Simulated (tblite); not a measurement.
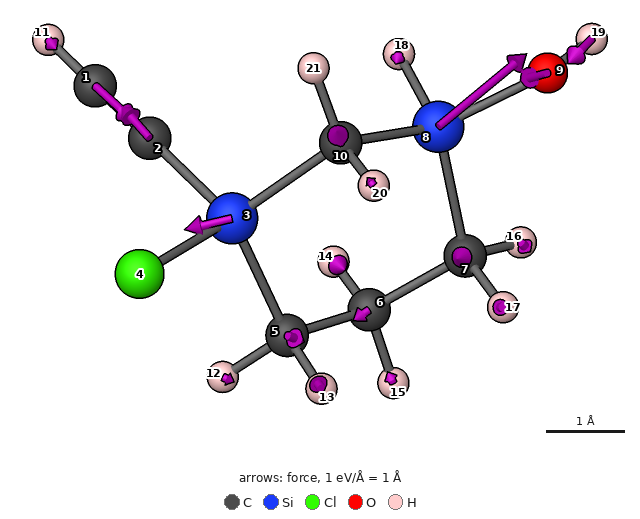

Starting geometry of C$_{6}$H$_{11}$ClOSi$_{2}$ with the computed forces as purple arrows. A ball-and-stick model, seen at a tilt.

All numbers below come from tblite 0.8.0, GFN2-xTB geometry optimisation, gas phase. 

Q: What follows when this structure is relaxed?

A: It isn't relaxed: the largest force vector, on Si8, is 1.67 eV/Å. The final displacements have little in common with the starting forces (cosine between the two patterns 0.18). Over 89 geometry steps the energy falls by 3.47 kcal/mol. H19 moves most after the best rigid fit: 0.53 Å. Largest moves by element: H 0.53 Å, O 0.16 Å, C 0.15 Å, Si 0.12 Å, Cl 0.07 Å. Among the contacts that change: Si8–C10 1.853 → 1.893 Å, Si8–O9 1.667 → 1.631 Å, Si3–C10 1.872 → 1.893 Å, Si8–H18 1.485 → 1.468 Å. Bond angles that change, for instance: O9–Si8–C10 111.7° → 104.7°, O9–Si8–H18 105.2° → 110.5°, Si8–O9–H19 117.1° → 122.0°. Among other motions, torsion angles change about Si8–O9 by about 20°.

Run time: the GFN2-xTB geometry optimisation behind this (21 atoms in its input) needed 1.8 s of wall time on one thread of Arm Neoverse N1, with a peak memory of 0.18 GiB. The host was shared with other jobs, which can slow a run.
